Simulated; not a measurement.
Consider ZrS2 (slab).

Input

```
crystal:
  lattice:
    - [3.6492441831, 0.0, 0.0]
    - [-1.8246220916, 3.1603381672, 0.0]
    - [0.0, 0.0, 23.3346168787]
  atoms:
    - { symbol: Zr, position: [0.0, 0.0, 0.2553568482] }
    - { symbol: S, position: [0.3333333333, 0.6666666667, 0.3178671618] }
    - { symbol: S, position: [0.6666666667, 0.3333333333, 0.1928465345] }
    - { symbol: Zr, position: [-0.3333333333, 0.6666666667, 0.5277979374] }
    - { symbol: S, position: [0.0, 1.3333333333, 0.5903082511] }
    - { symbol: S, position: [0.3333333333, 1.0, 0.4652876238] }
basis:
  ecutwfc: 420
kpoints:
  mp_grid: { grid: [9, 9, 1] }
hamiltonian:
  xc: pbe
  pseudopotentials: { kind: paw, paw: { folder: soft_1 } }
  dispersion: d3bj
scf:
  occupations: { method: gaussian, width: 0.05 }
output:
  forces: true
  eigenvalues: true
  write_density: true
  write_potential: true
  elf: true
  volumetric_format: npy
efield:
  axis: 3
  dipole_correction: true
  ramp_width: 0.04
```

Command:

```sh
dft run input.yaml --threads 1 --pin off --max-ram 3072MiB --backend cpu --events-out ev --progress --plain --runs-dir out
```

PAW files of the earlier set (soft_1).

Theory: DFT PBE+D3(BJ), scalar-relativistic, plane waves, PAW.

Question: What will maps of the valence pseudo-density and electron localisation function show?

Answer: Zr–S (2.56 Å): ρ at the midpoint is about 0.44 e/Å³; the ELF peaks at about 0.85 in the valence shell of S, 0.8 Å from its nucleus, and is about 0.40 at the midpoint.

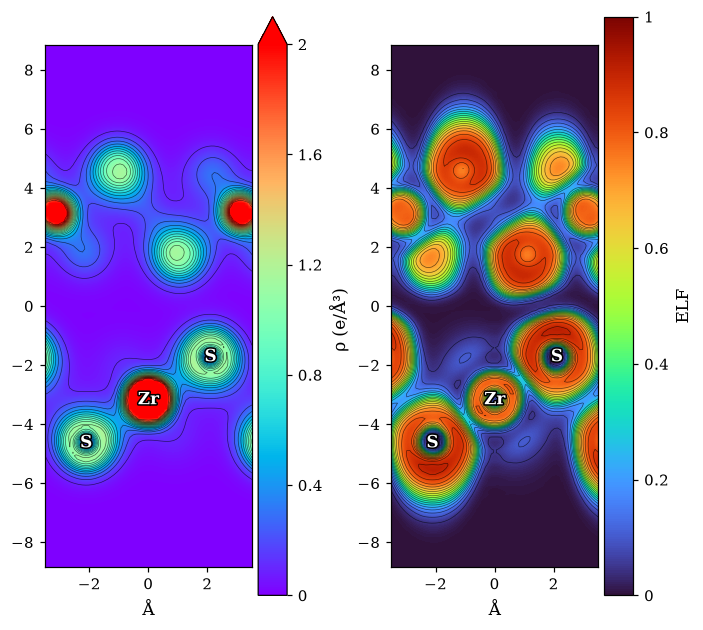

Computed valence pseudo-density and electron localisation function on the (110) plane of the calculation cell, a cut from vacuum to vacuum, in this order. Atoms just off the plane (Zr, 0.6 Å away and S, 0.6 Å away) can leave unmarked features too.

In a PAW calculation such maps are meaningful between the atoms, not at the nuclei.

The PBE+D3(BJ) single point behind this (6 atoms in its input) took 83 s of wall time on one thread of Arm Neoverse N1, with a peak memory of 0.53 GiB. The host was shared with other jobs. The program was a development build.
